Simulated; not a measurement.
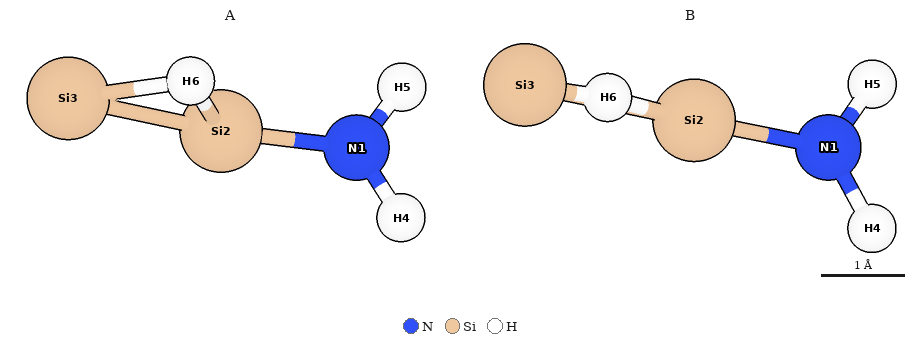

Two geometries of Si$_{2}$NH$_{3}$, drawn at one scale. One is the start of a relaxation, the other its converged end. The picture is a ball-and-stick view, seen from a free direction.

These are results of RKS PBE-D4/def2-SVP, not measurements. (force threshold 0.03 eV/Å; at most 250 steps)

> Which of the two is the end point?

Structure A is the relaxed one. After 8 geometry steps the energy has fallen by 194.8 kcal/mol. Largest force component: 14 eV/Å at the start, 0.021 eV/Å at the end. The largest move after the best rigid fit is that of H6, 0.82 Å. By element the largest moves are H 0.82 Å, Si 0.49 Å, N 0.14 Å. Among the contacts that change: Si3–H6 1.077 → 1.651 Å, Si2–H6 1.299 → 1.824 Å, Si2–Si3 2.356 → 2.134 Å, N1–Si2 1.847 → 1.715 Å. Bond angles that change, for instance: Si2–H6–Si3 165.4° → 75.6°, N1–Si2–H6 172.0° → 118.5°, Si2–Si3–H6 8.0° → 55.9°.

The run behind this (6 atoms in its input) took 8.5 s (wall time) on 2 threads of Arm Neoverse V1. Command: `dft run in.yaml --threads 2 --pin off --events-out ev --progress --plain --max-ram 4352MiB`. The host was shared with other jobs. The program was a development build.
